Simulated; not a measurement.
# 1T-PtSeTe monolayer: dipole of the cell against applied field, fitted and tested on a withheld row

System: 1T-PtSeTe monolayer, 1 Te, 1 Pt and 1 Se in the cell. Cell as run: a = 3.846, b = 3.846, c = 20.733 Å, angles 90.0, 90.0, 120.0°, 3 atoms. From the study “1T-PtSeTe monolayer in a perpendicular field”.

Method: plane-wave DFT, PBE-D3(BJ), built-in PAW; response to a field along the normal, atoms held. Semilocal functionals give gaps that are too small, and excitons are not included. The field series itself is without spin-orbit coupling.

The table, with one value held back:

```tsv
applied field (V/Å)	dipole of the cell (e·Å)
-0.2	-0.1307
-0.1	-0.0935
0	-0.0563
0.1	?
0.2	0.0182
0.35	0.0743
```

Q: What dipole of the cell should the row at applied field = 0.1 V/Å hold? Fit a suitable law to the other rows.

**Law.** In a weak field the induced dipole is proportional to the field, so the points should lie on a straight line whose intercept is the permanent dipole. In symbols, p = c0 + c1 F, with dipole of the cell in e·Å.

**Fit.** Least squares on 5 rows: the means are 0.05 for F and -0.0376 for the value; the sums about the means are Sxx = 0.2 and Sxy = 0.074535. So c1 = Sxy/Sxx = 0.372675 and c0 = -0.0376 − c1 × 0.05 = -0.056234.

```tsv
applied field (V/Å)	computed	fit	computed − fit
-0.2	-0.1307	-0.13077	0.00007
-0.1	-0.0935	-0.09350	0.00000
0	-0.0563	-0.05623	-0.00007
0.2	0.0182	0.01830	-0.00010
0.35	0.0743	0.07420	0.00010
```

The slope, 0.373 e Å²/V, is the response of the cell; times 14.40 eV Å it is a polarisability volume α of 5.37 Å³. Over the cell's area of 12.81 Å², 4πα/A = 5.26 Å, which in a slab model is d (1 − 1/ε).

**Prediction.** At applied field = 0.1 V/Å the law predicts -0.01897 e·Å. The computed value is -0.0191 e·Å, 0.00013 below the prediction. The row lies between fitted rows, so this is an interpolation. The miss is 1.8 times the rms residual of the fit, 0.00008.

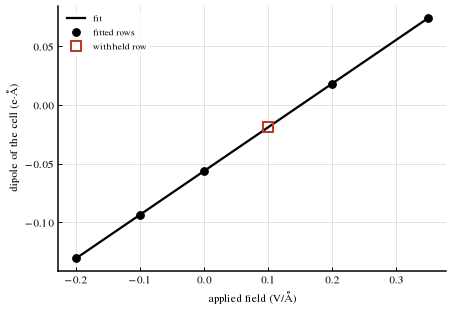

The rows, the fitted law and the withheld row.

Wall times in the study that this comes from, which may hold more runs than are used here (PBE-D3(BJ), TePtSe, 3 atoms, k-mesh 12×12×1, cutoff 420 eV), all on 2 threads of Arm Neoverse N1, shared host:

| run | runs | wall time |
| --- | --- | --- |
| SCF, bands and DOS | 2 | 50 to 56 s each |
| SCF and bands | 4 | 32 to 33 s each |

[Logs are printed without paths, hosts, clocks, repeated set-up lines and the standing remarks that a program may print on its own settings, such as how far it seeks lower states.]

[Hosts, paths, dates, database ids (printed as entryN), source tags and the programs' standing remarks are cut or masked in the printed files.]

[Maps of the electrostatic potential energy from the program leave out the sawtooth potential of an applied field or a dipole correction, so their vacuum need not be flat; planar profiles and work functions include it.]
